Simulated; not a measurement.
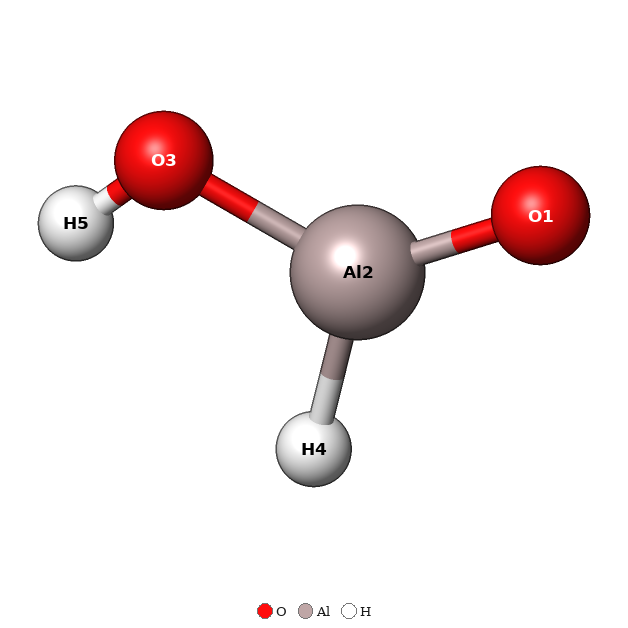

Numbered structure. Charge −1, singlet. The geometry was computed by an optimisation with PBE0-D4/def2-TZVPD. No frequency run is at hand to confirm it as a minimum.

What is the geometry at Al2?

Answer. Al2 has 3 neighbours (O1 at 1.63, O3 at 1.76, H4 at 1.64 Å); the arrangement is trigonal planar.

What is the geometry at O3?

Answer. O3 has 2 neighbours (Al2 at 1.76, H5 at 0.96 Å); the arrangement is bent.

Time and hardware: a run of the PBE0-D4/def2-TZVPD relaxation behind this took 47 s of wall time on 2 threads of Intel Xeon at 2.5 GHz. Shared host; development build.
